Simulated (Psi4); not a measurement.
**AgF (SMILES [F][Ag]): levels of theory compared**

Wanted: a comparison of 6 runs (HF/3-21G, DSD-PBEP86/def2-TZVP, TPSSh/def2-TZVP, wB97X-V/def2-TZVP, OMP2/def2-TZVP, MP3/def2-TZVP) of AgF. 

The calculation is run with Psi4 1.11.

1 further run of the same task is left out (set aside as unsound or not needed).

## (1) The molecule

AgF: 2 atoms, total charge 0, spin state singlet. SMILES: `[F][Ag]`. The F1–Ag2 distance was set to 2.284 Å, away from the relaxed value.

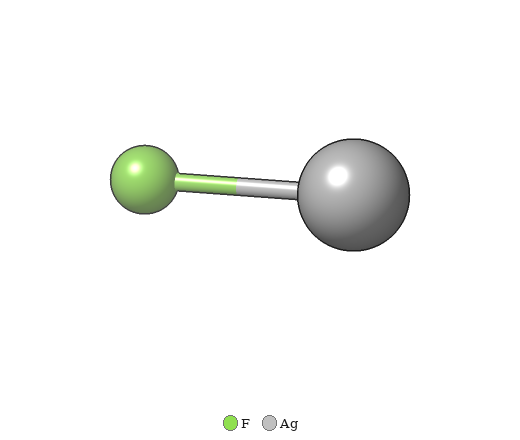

The structure, seen from a chosen angle (fluorine green, silver light grey).

## (2) Energy and gradient at HF/3-21G (run 1)

File agf_ase.py:

```python
import numpy as np
from ase.calculators.psi4 import Psi4
from ase import Atoms

a = Atoms(['F', 'Ag'], positions=[
    [1.113589, -0.425565, 0.552672],
    [-0.830500, 0.274100, -0.421500],
])
calc = Psi4(atoms=a, method='scf', basis='3-21G', memory='1600MB', num_threads=1, charge=0, multiplicity=1, label='calc')
calc.psi4.set_options({'puream': True, 'e_convergence': 1e-09, 'd_convergence': 1e-08, 'scf_type': 'pk'})
a.calc = calc

forces = a.get_forces()
print(f'energy: {a.get_potential_energy():.6f} eV')
print('forces / eV A^-1')
print(np.round(forces, 5))
```

The run is started by

```console
$ python agf_ase.py
```

calc.dat:

```text
[...]
  Running in c1 symmetry.
[...]
  Nuclear repulsion =   97.991510932085063
[...]
  Multiplicity = 1
[...]
  Nalpha       = 28
  Nbeta        = 28
[...]
    Number of basis functions: 45
[...]
   @RHF iter   1: -5271.49124223826493   -3.05527e+00   3.52042e-02 ADIIS/DIIS
[...]
   @RHF iter  12: -5272.36772312313406   -1.81899e-12   2.57694e-09 DIIS
[...]
    Orbital Energies [Eh]
    ---------------------
    Doubly Occupied:
       1A   -908.390758     2A   -134.379735     3A   -124.387276
       4A   -124.387276     5A   -124.386108     6A    -25.920215
       7A    -25.879132     8A    -21.626991     9A    -21.626991
      10A    -21.622995    11A    -14.686037    12A    -14.686037
      13A    -14.683206    14A    -14.683206    15A    -14.681993
      16A     -3.999813    17A     -2.581062    18A     -2.581062
      19A     -2.575336    20A     -1.261152    21A     -0.546873
      22A     -0.546873    23A     -0.542836    24A     -0.541949
      25A     -0.541949    26A     -0.366735    27A     -0.366735
      28A     -0.346681
[...]
  @RHF Final Energy: -5272.36772312313406
   => Energetics <=
    Nuclear Repulsion Energy =             97.9915109320850632
    One-Electron Energy =               -7495.0644414247162786
    Two-Electron Energy =                2124.7052073694972023
    Total Energy =                      -5272.3677231231340556
[...]
 Multipole Moments:
 ------------------------------------------------------------------------------------
     Multipole            Electronic (a.u.)      Nuclear  (a.u.)        Total (a.u.)
 ------------------------------------------------------------------------------------
 L = 1.  Multiply by 2.5417464519 to convert [e a0] to [Debye]
 Dipole X            :         -4.7716809            2.0198277           -2.7518533
 Dipole Y            :          1.7172970           -0.7269229            0.9903741
 Dipole Z            :         -2.3910623            1.0121242           -1.3789381
 Magnitude           :                                                    3.2334204
[...]
  -Total Gradient:
     Atom            X                  Y                   Z
    ------   -----------------  -----------------  -----------------
       1        0.041689824000    -0.015003896789     0.020890534963
       2       -0.041689824076     0.015003896800    -0.020890534995
[...]
```

On the terminal:

```text
energy: -143468.433376 eV
forces / eV A^-1
[[-2.14378  0.77153 -1.07423]
 [ 2.14378 -0.77153  1.07423]]
```

It took 2 s on 1 thread of Intel Xeon Platinum 8559C (Emerald Rapids), shared host; peak memory 0.2 GiB.

## (3) A single-point energy at DSD-PBEP86/def2-TZVP (core potential, density fitting for correlation) (run 2)

File run.py:

```python
import numpy as np
from ase.calculators.psi4 import Psi4
from ase import Atoms

atoms = Atoms(['F', 'Ag'], positions=[
    [1.113589, -0.425565, 0.552672],
    [-0.830500, 0.274100, -0.421500],
])
calc = Psi4(atoms=atoms, method='dsd-pbep86', basis='def2-TZVP', memory='1600MB', num_threads=1, charge=0, multiplicity=1, label='psi4-calc')
calc.psi4.set_options({'puream': True, 'e_convergence': 1e-09, 'd_convergence': 1e-08, 'scf_type': 'pk', 'dft_radial_points': 99, 'dft_spherical_points': 590, 'num_frozen_docc': 1})
atoms.calc = calc

print(f'energy: {atoms.get_potential_energy():.6f} eV')
```

The run is started by

```console
$ python run.py
```

psi4-calc.dat:

```text
[...]
    !!!  WARNING: ECP capability is in beta. Please check occupations closely.  !!!
[...]
  Running in c1 symmetry.
[...]
  Nuclear repulsion =   39.613589525736515
[...]
  Multiplicity = 1
[...]
  Nalpha       = 14
  Nbeta        = 14
[...]
    Number of basis functions: 71
[...]
   @RKS iter   1:  -245.98456540488422   -6.49865e-01   7.99129e-03 DIIS/ADIIS
[...]
   @RKS iter  12:  -246.11394590918184   -4.32010e-12   6.50950e-09 DIIS
[...]
    Orbital Energies [Eh]
    ---------------------
    Doubly Occupied:
       1A    -25.536824     2A     -4.176323     3A     -2.681816
       4A     -2.681816     5A     -2.678116     6A     -1.213488
       7A     -0.507948     8A     -0.505802     9A     -0.505802
      10A     -0.504133    11A     -0.504133    12A     -0.376251
      13A     -0.376251    14A     -0.368358
[...]
  @RKS Final Energy:  -246.11394590918184
   => Energetics <=
    Nuclear Repulsion Energy =             39.6135895257365149
    One-Electron Energy =                -481.2058670469772323
    Two-Electron Energy =                 202.5823858848435179
    DFT Exchange-Correlation Energy =      -7.1040542727846532
    Empirical Dispersion Energy =           0.0000000000000000
    VV10 Nonlocal Energy =                  0.0000000000000000
    Total Energy =                       -246.1139459091818367
[...]
 Multipole Moments:
 ------------------------------------------------------------------------------------
     Multipole            Electronic (a.u.)      Nuclear  (a.u.)        Total (a.u.)
 ------------------------------------------------------------------------------------
 L = 1.  Multiply by 2.5417464519 to convert [e a0] to [Debye]
 Dipole X            :        -20.2936703           17.5419948           -2.7516755
 Dipole Y            :          7.3035601           -6.3132500            0.9903101
 Dipole Z            :        -10.1690433            8.7901944           -1.3788490
 Magnitude           :                                                    3.2332115
[...]
```

The script printed:

```text
energy: -6707.047840 eV
```

Run time: 4.2 s. Hardware: 1 thread of Intel Xeon Platinum 8559C (Emerald Rapids), shared host; peak memory 0.46 GiB.

Runs 3 to 5 aren't shown in full; the table further down has their settings and results.

## (4) A single-point energy at MP3/def2-TZVP (core potential) (run 6)

File agf.inp:

```
memory 1600 mb

molecule molecule1 {
  0 1
  F      1.113589    -0.425565     0.552672
  Ag    -0.830500     0.274100    -0.421500
  symmetry c1
  no_reorient
  no_com
}

set basis def2-TZVP
set puream true
set e_convergence 1e-09
set d_convergence 1e-08
set scf_type pk
set num_frozen_docc 1
set mp_type conv

energy_value = energy('mp3')
```

The run is started by

```console
$ psi4 agf.inp agf.out -n 1
```

agf.out:

```text
[...]
    !!!  WARNING: ECP capability is in beta. Please check occupations closely.  !!!
[...]
  Running in c1 symmetry.
[...]
  Nuclear repulsion =   39.613589525736522
[...]
  Multiplicity = 1
[...]
  Nalpha       = 14
  Nbeta        = 14
[...]
    Number of basis functions: 71
[...]
   @RHF iter   1:  -245.46606024662464   -7.71152e-01   7.46877e-03 DIIS/ADIIS
[...]
   @RHF iter  12:  -245.57758159393890   -1.62004e-11   4.22048e-09 DIIS
[...]
    Orbital Energies [Eh]
    ---------------------
    Doubly Occupied:
       1A    -26.080389     2A     -4.385352     3A     -2.842902
       4A     -2.842902     5A     -2.839103     6A     -1.329273
       7A     -0.571143     8A     -0.569487     9A     -0.569487
      10A     -0.567264    11A     -0.567264    12A     -0.432257
      13A     -0.432257    14A     -0.419690
[...]
  @RHF Final Energy:  -245.57758159393890
   => Energetics <=
    Nuclear Repulsion Energy =             39.6135895257365220
    One-Electron Energy =                -481.4848068061721733
    Two-Electron Energy =                 196.2936356864967422
    Total Energy =                       -245.5775815939389020
[...]
 Multipole Moments:
 ------------------------------------------------------------------------------------
     Multipole            Electronic (a.u.)      Nuclear  (a.u.)        Total (a.u.)
 ------------------------------------------------------------------------------------
 L = 1.  Multiply by 2.5417464519 to convert [e a0] to [Debye]
 Dipole X            :          7.9706694          -10.8795294           -2.9088600
 Dipole Y            :         -1.5568132            2.6036930            1.0468798
 Dipole Z            :          4.2766699           -5.7342832           -1.4576133
 Magnitude           :                                                    3.4179029
[...]
	SCS-MP2 Total Energy (a.u.)        :  -246.24553598499912
	SOS-MP2 Total Energy (a.u.)        :  -246.21943119087319
[...]
	SOS-PI-MP2 Total Energy (a.u.)     :  -246.26880423679120
[...]
	MP2 Total Energy (a.u.)            :  -246.29774557325104
[...]
	SCS-MP3 Total Energy (a.u.)        :  -246.23554954400402
[...]
	MP3 Total Energy (a.u.)            :  -246.25779980927058
[...]
```

Run time: 4.2 s. Hardware: 1 thread of Intel Xeon Platinum 8559C (Emerald Rapids), shared host; peak memory 0.39 GiB.

## (5) The series

| run | level | task | core potential | energy (Eh) | HOMO energy (eV) | LUMO energy (eV) | HOMO–LUMO gap (eV) | wall time |
| --- | --- | --- | --- | --- | --- | --- | --- | --- |
| 1 | HF/3-21G | gradient | none | -5272.367723 | -9.43 | -0.47 | 8.97 | 2 s |
| 2 | DSD-PBEP86/def2-TZVP (core potential, density fitting for correlation) | energy | def2 | -246.479464 | -10.02 | -1.92 | 8.10 | 4.2 s |
| 3 | TPSSh/def2-TZVP (core potential) | gradient | def2 | -246.785173 | -6.72 | -4.01 | 2.71 | 11 s |
| 4 | wB97X-V/def2-TZVP (core potential) | energy | def2 | -246.783311 | -9.91 | -1.66 | 8.24 | 13 s |
| 5 | OMP2/def2-TZVP (core potential, density fitting for correlation) | energy | def2 | -246.309493 | -11.42 | -0.88 | 10.54 | 8.7 s |
| 6 | MP3/def2-TZVP (core potential) | energy | def2 | -246.257800 | -11.42 | -0.88 | 10.54 | 4.2 s |

## (6) Outcome

```
                                         quantity          value
                              run 6: total energy  -246.25780 Eh
       run 6: HOMO energy (Hartree–Fock orbitals)      -11.42 eV
       run 6: LUMO energy (Hartree–Fock orbitals)       -0.88 eV
     run 6: HOMO–LUMO gap (Hartree–Fock orbitals)       10.54 eV
run 6: correlation energy (1 core orbital frozen)     -680.2 mEh
```

Over runs 1, 3, 4 the dipole moment (its size) runs from 6.66 D (TPSSh/def2-TZVP) to 8.22 D (HF/3-21G). The two ends differ in method and basis and core potential. Over runs 1, 2, 3, 4 the HOMO–LUMO gap runs from 2.71 eV (TPSSh/def2-TZVP) to 8.97 eV (HF/3-21G). Totals of different functionals can't be ranked against each other. Some runs of one species differ in core potentials or relativity; totals across that change don't compare. In run 1 relativity is left out where basis or elements ask for it. All runs together took 43 s, the longest 13 s.
